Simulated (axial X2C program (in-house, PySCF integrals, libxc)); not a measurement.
# Run report: PLi, relativistic diatomic calculation

System: PLi, single determinant with Ω = 2 (not the lowest found).
Method: PBE0, two-component X2C with atomic mean-field Coulomb and Gaunt terms, P dyall-v3z, Li dyall-cv3z (cores contracted) (axial X2C program (in-house, PySCF integrals, libxc)).

**Log**
```
two-component X2C + atomic mean field  PBE0
basis functions 87  fitting functions 478  grid points 4366
iter        total energy     max residual
   1       -349.426935779     5.76e-05
   2       -349.426935800     1.59e-05
   3       -349.426935807     1.82e-05
converged
one-electron -503.85890829  Coulomb 169.25640540  exact exchange -6.12411993  xc functional -18.88586491  nuclear repulsion 10.23333670  atomic mean-field constant -0.04778477
```

**The points of the curve**

| R (Å) | E (hartree) | dipole (D; origin at the first atom, positive when the second is positive) | highest filled (eV) | lowest empty (eV) |
| --- | --- | --- | --- | --- |
| 2.025 | −349.424550 | 5.53 | −4.51 | −2.61 |
| 2.118 | −349.427679 | 5.88 | −4.39 | −2.62 |
| 2.187 | −349.428408 | 6.16 | −4.31 | −2.63 |
| 2.257 | −349.428082 | 6.44 | −4.23 | −2.63 |
| 2.327 | −349.426936 | 6.72 | −4.15 | −2.62 |
| 2.408 | −349.424802 | 7.05 | −4.07 | −2.61 |
| 2.490 | −349.422039 | 7.38 | −3.98 | −2.60 |
| 2.595 | −349.417837 | 7.80 | −3.88 | −2.59 |
| 2.723 | −349.412096 | 8.32 | −3.77 | −2.58 |

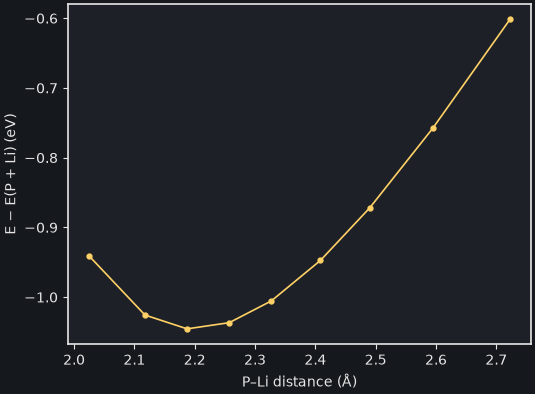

Figure 1. Energy at 9 bond lengths, for one set of occupations held fixed; the line joins the points. A polynomial of degree 6 through 8 points gives rₑ = 2.198 Å, ωₑ = 517.5 cm⁻¹, ωₑxₑ = 3.3 cm⁻¹ and Bₑ = 0.6098 cm⁻¹. The minimum lies 1.05 eV below P + Li, each computed as one determinant at the same level.

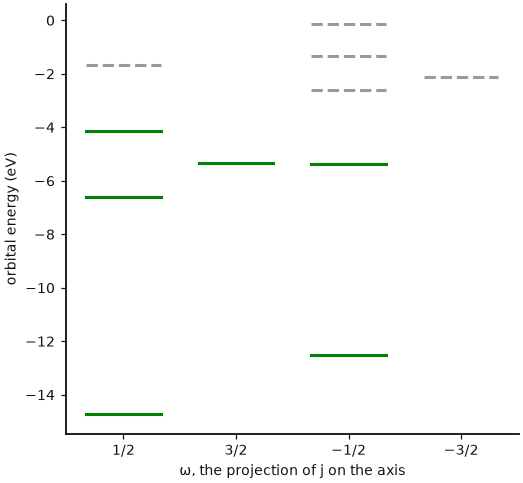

Figure 2. Orbital energies near the frontier at 2.33 Å, filled (solid) and empty (dashed). The highest filled spinor (1/2; 82 % P p, 13 % Li p) lies at −4.15 eV, the lowest empty one (−1/2; 67 % P p, 26 % Li s) at −2.62 eV.

**Input**
```
{"zs": [15, 3], "q": 0, "bas": ["dyall-v3z", "dyall-cv3z"], "levels": ["PBE0", "HF", "r2SCAN0"], "cc": true, "r0": 2.26, "thr": -2.0, "nmax": 90, "npts": 10, "nst": 2, "ntry": 6}
```

The line is the task of a batch: nuclear charges, charge, bases, the levels to run, a first guess of the distance and further settings. This report covers PBE0 with spin-orbit coupling. The log is that of the reference distance 2.327 Å, started from orbitals converged before.

The run was one of a batch that the task file lists, launched with:
```bash
python <driver script> task.json out
```

**Results in brief**

```tsv
quantity	value
outcome	converged
bond length rₑ	2.198 Å
ωₑ	517.5 cm⁻¹
energy at the minimum	−349.42842 hartree
depth below the fragments	1.05 eV
hardware	1 thread of Arm Neoverse V1, 24 GiB of memory available, shared host
wall time	1.5 s
peak memory	0.27 GiB
```

**Notes**

To bear in mind: 9 of the 10 points asked for were kept.
